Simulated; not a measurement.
Run report: C2HF2NS, molecular dynamics (part 1 of 3)

System: C2HF2NS.
Method: UKS B3LYP/def2-SVP.

It belongs to a series of runs on one base structure; here: dynamics from the highest image of the converged band. Figures and captions count atoms from 1; the log counts them from 0 in places.

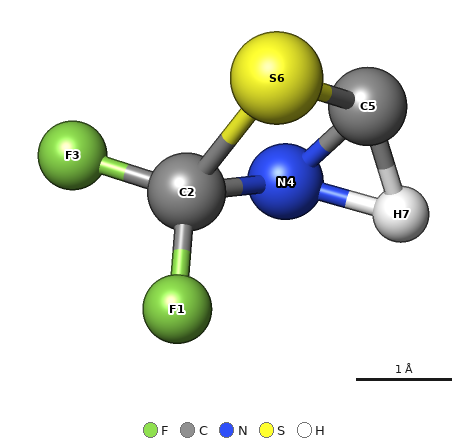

The structure as given in the input (ball-and-stick view, seen at a tilt; atoms are numbered from 1 in the order of the input). Bond lengths as drawn: C–F 1.33 Å, C–H 1.29 Å, C–N 1.35 to 1.47 Å, C–S 1.79 to 1.89 Å and H–N 1.27 Å.

### Key numbers

| quantity | value |
| --- | --- |
| outcome | finished |
| mean temperature over the second half | 1866 K |
| trajectory | 200 steps, 100 fs |
| ensemble | nve |
| temperature in the input | 300.0 K |
| time step | 0.5 fs |
| potential energy (last step) | −19835.3752 eV |
| mean-field energy (last step) | −19835.3752 eV |
| largest force (length of the vector) (last step) | 8.632 eV/Å |
| hardware | 2 threads of AMD EPYC (Zen 5), 16 GiB of memory available, shared host |
| wall time | 4.1 min (CPU time 8 min) |
| peak memory | 0.29 GiB |

### Remarks

So short a trajectory is not equilibrated.

### Input
```yaml
crystal:
  periodic: [false, false, false]
  atoms:
    - { symbol: F, position_ang: [1.388242, -0.684488, 0.784401] }
    - { symbol: C, position_ang: [0.122402, -0.613776, 0.383789] }
    - { symbol: F, position_ang: [-0.41869, -1.821473, 0.48092] }
    - { symbol: "N", position_ang: [-0.010724, -0.018324, -0.956736] }
    - { symbol: C, position_ang: [-0.634099, 1.129277, -0.6] }
    - { symbol: S, position_ang: [-0.846812, 0.821144, 1.145935] }
    - { symbol: H, position_ang: [0.460981, 1.119638, -1.284011] }
magnetization:
  spin_polarized: true
basis:
  gaussian: { orbitals: def2-SVP }
hamiltonian:
  xc: b3lyp
md:
  timestep: 0.5
  n_steps: 200
  ensemble: nve
  temperature: 300.0
  initial_velocities: maxwell_boltzmann
  seed: 9610
```

Run as:
```bash
dft run input.yaml --threads 2 --pin off --max-ram 3072MiB --backend cpu --events-out ev --progress --plain --runs-dir out
```

### The program's output
```
Engine: dft, x86_64-unknown-linux-gnu
Functional definition: B3LYP
  parameter a0 = 0.2
  parameter ax = 0.72
  parameter ac = 0.81
  exchange = (1 - a0 - ax)*slater_x + ax*b88_x + a0*exact_x
  correlation = (1 - ac)*vwn_rpa_c + ac*lyp_c
1013 factors; integrals over basis functions are off by at most 2.5e-4 eV
mean field evaluation 1: about -19829.1094 eV, gradient 3.6e1 eV
mean field evaluation 2: about -19820.1169 eV, gradient 5.7e1 eV
mean field evaluation 4: about -19834.0769 eV, gradient 5.9e0 eV
mean field evaluation 8: about -19834.2770 eV, gradient 8.3e-2 eV
mean field evaluation 16: about -19834.2770 eV, gradient 4.1e-5 eV
mean field -19834.27701793 eV, -728.8962362529 hartree, gradient 4.1e-5 eV, S^2 0.000000; 0 other end points of the search recorded, 0 dependent functions left out
the calculation of the forces begins
reference -19834.27718313 eV, -728.8962423241 hartree; 27, 27 occupied and 66, 66 virtual orbitals, 1013 factors
md step     0: t =     0.00 fs  T =   300.0 K  F+E_penalty+E_count = -19834.27701793 eV  E_kin = 0.193890 eV  conserved = -19834.08312793 eV  (32 SCF iters)
these checks for a lower state are left out or cut short: starts, cluster_reference, orbital_swaps, neighbouring_geometries, increment
1013 factors; integrals over basis functions are off by at most 2.4e-4 eV
mean field -19834.27522556 eV, -728.8961703849 hartree, gradient 1.7e-5 eV, S^2 0.000000; 0 other end points of the search recorded, 0 dependent functions left out
the calculation of the forces begins
reference -19834.27539080 eV, -728.8961764573 hartree; 27, 27 occupied and 66, 66 virtual orbitals, 1013 factors
md step     1: t =     0.50 fs  T =   297.2 K  F+E_penalty+E_count = -19834.27522556 eV  E_kin = 0.192111 eV  conserved = -19834.08311457 eV  (38 SCF iters)
[... from here on the SCF iterations and repeated set-up lines of each step are left out, up to the last step ...]
md step     2: t =     1.00 fs  T =   289.0 K  F+E_penalty+E_count = -19834.26986882 eV  E_kin = 0.186779 eV  conserved = -19834.08308933 eV  (37 SCF iters)
md step     3: t =     1.50 fs  T =   275.8 K  F+E_penalty+E_count = -19834.26132352 eV  E_kin = 0.178269 eV  conserved = -19834.08305480 eV  (32 SCF iters)
md step     4: t =     2.00 fs  T =   258.6 K  F+E_penalty+E_count = -19834.25011728 eV  E_kin = 0.167104 eV  conserved = -19834.08301367 eV  (32 SCF iters)
md step     5: t =     2.50 fs  T =   238.1 K  F+E_penalty+E_count = -19834.23688137 eV  E_kin = 0.153912 eV  conserved = -19834.08296984 eV  (30 SCF iters)
md step     6: t =     3.00 fs  T =   215.6 K  F+E_penalty+E_count = -19834.22229432 eV  E_kin = 0.139368 eV  conserved = -19834.08292638 eV  (31 SCF iters)
md step     7: t =     3.50 fs  T =   192.1 K  F+E_penalty+E_count = -19834.20703082 eV  E_kin = 0.124144 eV  conserved = -19834.08288635 eV  (31 SCF iters)
md step     8: t =     4.00 fs  T =   168.4 K  F+E_penalty+E_count = -19834.19171734 eV  E_kin = 0.108866 eV  conserved = -19834.08285143 eV  (31 SCF iters)
md step     9: t =     4.50 fs  T =   145.6 K  F+E_penalty+E_count = -19834.17690310 eV  E_kin = 0.094081 eV  conserved = -19834.08282246 eV  (31 SCF iters)
md step    10: t =     5.00 fs  T =   124.2 K  F+E_penalty+E_count = -19834.16304576 eV  E_kin = 0.080246 eV  conserved = -19834.08279944 eV  (31 SCF iters)
md step    11: t =     5.50 fs  T =   104.8 K  F+E_penalty+E_count = -19834.15051109 eV  E_kin = 0.067729 eV  conserved = -19834.08278162 eV  (31 SCF iters)
md step    12: t =     6.00 fs  T =    87.9 K  F+E_penalty+E_count = -19834.13958277 eV  E_kin = 0.056815 eV  conserved = -19834.08276810 eV  (31 SCF iters)
md step    13: t =     6.50 fs  T =    73.8 K  F+E_penalty+E_count = -19834.13047607 eV  E_kin = 0.047718 eV  conserved = -19834.08275778 eV  (30 SCF iters)
md step    14: t =     7.00 fs  T =    62.8 K  F+E_penalty+E_count = -19834.12335210 eV  E_kin = 0.040602 eV  conserved = -19834.08275057 eV  (31 SCF iters)
md step    15: t =     7.50 fs  T =    55.1 K  F+E_penalty+E_count = -19834.11832497 eV  E_kin = 0.035579 eV  conserved = -19834.08274611 eV  (31 SCF iters)
md step    16: t =     8.00 fs  T =    50.6 K  F+E_penalty+E_count = -19834.11546484 eV  E_kin = 0.032720 eV  conserved = -19834.08274467 eV  (31 SCF iters)
md step    17: t =     8.50 fs  T =    49.6 K  F+E_penalty+E_count = -19834.11479349 eV  E_kin = 0.032047 eV  conserved = -19834.08274681 eV  (31 SCF iters)
md step    18: t =     9.00 fs  T =    51.9 K  F+E_penalty+E_count = -19834.11627571 eV  E_kin = 0.033523 eV  conserved = -19834.08275318 eV  (31 SCF iters)
md step    19: t =     9.50 fs  T =    57.3 K  F+E_penalty+E_count = -19834.11980931 eV  E_kin = 0.037045 eV  conserved = -19834.08276444 eV  (31 SCF iters)
md step    20: t =    10.00 fs  T =    65.7 K  F+E_penalty+E_count = -19834.12521653 eV  E_kin = 0.042436 eV  conserved = -19834.08278063 eV  (40 SCF iters)
md step    21: t =    10.50 fs  T =    76.5 K  F+E_penalty+E_count = -19834.13224106 eV  E_kin = 0.049439 eV  conserved = -19834.08280162 eV  (31 SCF iters)
md step    22: t =    11.00 fs  T =    89.3 K  F+E_penalty+E_count = -19834.14055157 eV  E_kin = 0.057725 eV  conserved = -19834.08282663 eV  (31 SCF iters)
md step    23: t =    11.50 fs  T =   103.5 K  F+E_penalty+E_count = -19834.14975495 eV  E_kin = 0.066900 eV  conserved = -19834.08285466 eV  (31 SCF iters)
md step    24: t =    12.00 fs  T =   118.4 K  F+E_penalty+E_count = -19834.15941721 eV  E_kin = 0.076534 eV  conserved = -19834.08288293 eV  (31 SCF iters)
md step    25: t =    12.50 fs  T =   133.4 K  F+E_penalty+E_count = -19834.16909780 eV  E_kin = 0.086188 eV  conserved = -19834.08290931 eV  (31 SCF iters)
md step    26: t =    13.00 fs  T =   147.7 K  F+E_penalty+E_count = -19834.17838817 eV  E_kin = 0.095457 eV  conserved = -19834.08293090 eV  (31 SCF iters)
md step    27: t =    13.50 fs  T =   160.9 K  F+E_penalty+E_count = -19834.18695826 eV  E_kin = 0.104014 eV  conserved = -19834.08294460 eV  (31 SCF iters)
md step    28: t =    14.00 fs  T =   172.8 K  F+E_penalty+E_count = -19834.19460532 eV  E_kin = 0.111658 eV  conserved = -19834.08294738 eV  (32 SCF iters)
md step    29: t =    14.50 fs  T =   183.1 K  F+E_penalty+E_count = -19834.20130171 eV  E_kin = 0.118365 eV  conserved = -19834.08293649 eV  (32 SCF iters)
md step    30: t =    15.00 fs  T =   192.4 K  F+E_penalty+E_count = -19834.20723785 eV  E_kin = 0.124328 eV  conserved = -19834.08290968 eV  (32 SCF iters)
md step    31: t =    15.50 fs  T =   201.1 K  F+E_penalty+E_count = -19834.21285728 eV  E_kin = 0.129992 eV  conserved = -19834.08286533 eV  (32 SCF iters)
md step    32: t =    16.00 fs  T =   210.6 K  F+E_penalty+E_count = -19834.21888244 eV  E_kin = 0.136080 eV  conserved = -19834.08280236 eV  (32 SCF iters)
md step    33: t =    16.50 fs  T =   222.2 K  F+E_penalty+E_count = -19834.22633222 eV  E_kin = 0.143612 eV  conserved = -19834.08272005 eV  (37 SCF iters)
md step    34: t =    17.00 fs  T =   238.2 K  F+E_penalty+E_count = -19834.23653487 eV  E_kin = 0.153917 eV  conserved = -19834.08261794 eV  (36 SCF iters)
md step    35: t =    17.50 fs  T =   260.9 K  F+E_penalty+E_count = -19834.25114077 eV  E_kin = 0.168645 eV  conserved = -19834.08249548 eV  (37 SCF iters)
md step    36: t =    18.00 fs  T =   293.7 K  F+E_penalty+E_count = -19834.27213794 eV  E_kin = 0.189786 eV  conserved = -19834.08235194 eV  (36 SCF iters)
md step    37: t =    18.50 fs  T =   339.9 K  F+E_penalty+E_count = -19834.30186831 eV  E_kin = 0.219680 eV  conserved = -19834.08218863 eV  (37 SCF iters)
md step    38: t =    19.00 fs  T =   403.9 K  F+E_penalty+E_count = -19834.34302387 eV  E_kin = 0.261013 eV  conserved = -19834.08201108 eV  (37 SCF iters)
md step    39: t =    19.50 fs  T =   490.1 K  F+E_penalty+E_count = -19834.39858454 eV  E_kin = 0.316752 eV  conserved = -19834.08183283 eV  (36 SCF iters)
md step    40: t =    20.00 fs  T =   603.4 K  F+E_penalty+E_count = -19834.47163661 eV  E_kin = 0.389955 eV  conserved = -19834.08168131 eV  (36 SCF iters)
md step    41: t =    20.50 fs  T =   747.9 K  F+E_penalty+E_count = -19834.56499519 eV  E_kin = 0.483395 eV  conserved = -19834.08159992 eV  (36 SCF iters)
md step    42: t =    21.00 fs  T =   926.7 K  F+E_penalty+E_count = -19834.68059160 eV  E_kin = 0.598948 eV  conserved = -19834.08164332 eV  (36 SCF iters)
md step    43: t =    21.50 fs  T =  1140.1 K  F+E_penalty+E_count = -19834.81868754 eV  E_kin = 0.736828 eV  conserved = -19834.08185954 eV  (35 SCF iters)
md step    44: t =    22.00 fs  T =  1384.6 K  F+E_penalty+E_count = -19834.97715058 eV  E_kin = 0.894887 eV  conserved = -19834.08226403 eV  (45 SCF iters)
md step    45: t =    22.50 fs  T =  1653.0 K  F+E_penalty+E_count = -19835.15114193 eV  E_kin = 1.068318 eV  conserved = -19834.08282439 eV  (35 SCF iters)
md step    46: t =    23.00 fs  T =  1934.0 K  F+E_penalty+E_count = -19835.33343876 eV  E_kin = 1.249959 eV  conserved = -19834.08347982 eV  (35 SCF iters)
md step    47: t =    23.50 fs  T =  2214.1 K  F+E_penalty+E_count = -19835.51517972 eV  E_kin = 1.430991 eV  conserved = -19834.08418905 eV  (35 SCF iters)
md step    48: t =    24.00 fs  T =  2478.0 K  F+E_penalty+E_count = -19835.68648706 eV  E_kin = 1.601536 eV  conserved = -19834.08495096 eV  (36 SCF iters)
md step    49: t =    24.50 fs  T =  2709.3 K  F+E_penalty+E_count = -19835.83676519 eV  E_kin = 1.751014 eV  conserved = -19834.08575073 eV  (35 SCF iters)
md step    50: t =    25.00 fs  T =  2891.6 K  F+E_penalty+E_count = -19835.95530360 eV  E_kin = 1.868811 eV  conserved = -19834.08649266 eV  (35 SCF iters)
md step    51: t =    25.50 fs  T =  3010.8 K  F+E_penalty+E_count = -19836.03290310 eV  E_kin = 1.945895 eV  conserved = -19834.08700774 eV  (35 SCF iters)
md step    52: t =    26.00 fs  T =  3059.1 K  F+E_penalty+E_count = -19836.06425016 eV  E_kin = 1.977102 eV  conserved = -19834.08714860 eV  (35 SCF iters)
md step    53: t =    26.50 fs  T =  3037.0 K  F+E_penalty+E_count = -19836.04972753 eV  E_kin = 1.962839 eV  conserved = -19834.08688850 eV  (36 SCF iters)
md step    54: t =    27.00 fs  T =  2954.0 K  F+E_penalty+E_count = -19835.99548811 eV  E_kin = 1.909165 eV  conserved = -19834.08632316 eV  (35 SCF iters)
md step    55: t =    27.50 fs  T =  2825.7 K  F+E_penalty+E_count = -19835.91187418 eV  E_kin = 1.826273 eV  conserved = -19834.08560117 eV  (35 SCF iters)
md step    56: t =    28.00 fs  T =  2671.0 K  F+E_penalty+E_count = -19835.81114964 eV  E_kin = 1.726289 eV  conserved = -19834.08486076 eV  (35 SCF iters)
md step    57: t =    28.50 fs  T =  2508.5 K  F+E_penalty+E_count = -19835.70544898 eV  E_kin = 1.621251 eV  conserved = -19834.08419838 eV  (35 SCF iters)
md step    58: t =    29.00 fs  T =  2354.5 K  F+E_penalty+E_count = -19835.60538166 eV  E_kin = 1.521718 eV  conserved = -19834.08366348 eV  (35 SCF iters)
md step    59: t =    29.50 fs  T =  2221.9 K  F+E_penalty+E_count = -19835.51931922 eV  E_kin = 1.436045 eV  conserved = -19834.08327439 eV  (35 SCF iters)
md step    60: t =    30.00 fs  T =  2119.9 K  F+E_penalty+E_count = -19835.45313674 eV  E_kin = 1.370102 eV  conserved = -19834.08303463 eV  (35 SCF iters)
md step    61: t =    30.50 fs  T =  2053.5 K  F+E_penalty+E_count = -19835.41015494 eV  E_kin = 1.327209 eV  conserved = -19834.08294633 eV  (35 SCF iters)
md step    62: t =    31.00 fs  T =  2024.0 K  F+E_penalty+E_count = -19835.39109582 eV  E_kin = 1.308080 eV  conserved = -19834.08301540 eV  (35 SCF iters)
md step    63: t =    31.50 fs  T =  2028.1 K  F+E_penalty+E_count = -19835.39398180 eV  E_kin = 1.310736 eV  conserved = -19834.08324608 eV  (36 SCF iters)
md step    64: t =    32.00 fs  T =  2058.6 K  F+E_penalty+E_count = -19835.41407240 eV  E_kin = 1.330451 eV  conserved = -19834.08362091 eV  (36 SCF iters)
md step    65: t =    32.50 fs  T =  2104.4 K  F+E_penalty+E_count = -19835.44413891 eV  E_kin = 1.360071 eV  conserved = -19834.08406777 eV  (35 SCF iters)
md step    66: t =    33.00 fs  T =  2152.5 K  F+E_penalty+E_count = -19835.47558187 eV  E_kin = 1.391157 eV  conserved = -19834.08442447 eV  (35 SCF iters)
md step    67: t =    33.50 fs  T =  2191.6 K  F+E_penalty+E_count = -19835.50087057 eV  E_kin = 1.416420 eV  conserved = -19834.08445017 eV  (35 SCF iters)
md step    68: t =    34.00 fs  T =  2217.4 K  F+E_penalty+E_count = -19835.51705988 eV  E_kin = 1.433096 eV  conserved = -19834.08396343 eV  (35 SCF iters)
md step    69: t =    34.50 fs  T =  2236.3 K  F+E_penalty+E_count = -19835.52841456 eV  E_kin = 1.445319 eV  conserved = -19834.08309554 eV  (35 SCF iters)
md step    70: t =    35.00 fs  T =  2262.5 K  F+E_penalty+E_count = -19835.54468586 eV  E_kin = 1.462259 eV  conserved = -19834.08242723 eV  (45 SCF iters)
md step    71: t =    35.50 fs  T =  2306.8 K  F+E_penalty+E_count = -19835.57350834 eV  E_kin = 1.490879 eV  conserved = -19834.08262890 eV  (35 SCF iters)
md step    72: t =    36.00 fs  T =  2364.3 K  F+E_penalty+E_count = -19835.61183627 eV  E_kin = 1.528054 eV  conserved = -19834.08378202 eV  (36 SCF iters)
md step    73: t =    36.50 fs  T =  2413.4 K  F+E_penalty+E_count = -19835.64502531 eV  E_kin = 1.559801 eV  conserved = -19834.08522448 eV  (36 SCF iters)
md step    74: t =    37.00 fs  T =  2428.0 K  F+E_penalty+E_count = -19835.65539006 eV  E_kin = 1.569217 eV  conserved = -19834.08617332 eV  (35 SCF iters)
md step    75: t =    37.50 fs  T =  2392.2 K  F+E_penalty+E_count = -19835.63239098 eV  E_kin = 1.546079 eV  conserved = -19834.08631237 eV  (35 SCF iters)
md step    76: t =    38.00 fs  T =  2306.9 K  F+E_penalty+E_count = -19835.57673847 eV  E_kin = 1.490927 eV  conserved = -19834.08581178 eV  (36 SCF iters)
md step    77: t =    38.50 fs  T =  2186.2 K  F+E_penalty+E_count = -19835.49796109 eV  E_kin = 1.412942 eV  conserved = -19834.08501883 eV  (36 SCF iters)
md step    78: t =    39.00 fs  T =  2050.5 K  F+E_penalty+E_count = -19835.40944418 eV  E_kin = 1.325220 eV  conserved = -19834.08422437 eV  (36 SCF iters)
md step    79: t =    39.50 fs  T =  1919.6 K  F+E_penalty+E_count = -19835.32422170 eV  E_kin = 1.240635 eV  conserved = -19834.08358696 eV  (36 SCF iters)
md step    80: t =    40.00 fs  T =  1809.4 K  F+E_penalty+E_count = -19835.25260741 eV  E_kin = 1.169438 eV  conserved = -19834.08316972 eV  (35 SCF iters)
md step    81: t =    40.50 fs  T =  1730.2 K  F+E_penalty+E_count = -19835.20122696 eV  E_kin = 1.118234 eV  conserved = -19834.08299346 eV  (36 SCF iters)
md step    82: t =    41.00 fs  T =  1686.0 K  F+E_penalty+E_count = -19835.17270118 eV  E_kin = 1.089630 eV  conserved = -19834.08307076 eV  (37 SCF iters)
md step    83: t =    41.50 fs  T =  1674.2 K  F+E_penalty+E_count = -19835.16547249 eV  E_kin = 1.082050 eV  conserved = -19834.08342288 eV  (37 SCF iters)
md step    84: t =    42.00 fs  T =  1685.7 K  F+E_penalty+E_count = -19835.17353867 eV  E_kin = 1.089462 eV  conserved = -19834.08407690 eV  (36 SCF iters)
md step    85: t =    42.50 fs  T =  1703.8 K  F+E_penalty+E_count = -19835.18617502 eV  E_kin = 1.101141 eV  conserved = -19834.08503408 eV  (37 SCF iters)
md step    86: t =    43.00 fs  T =  1705.0 K  F+E_penalty+E_count = -19835.18816562 eV  E_kin = 1.101965 eV  conserved = -19834.08620040 eV  (36 SCF iters)
```
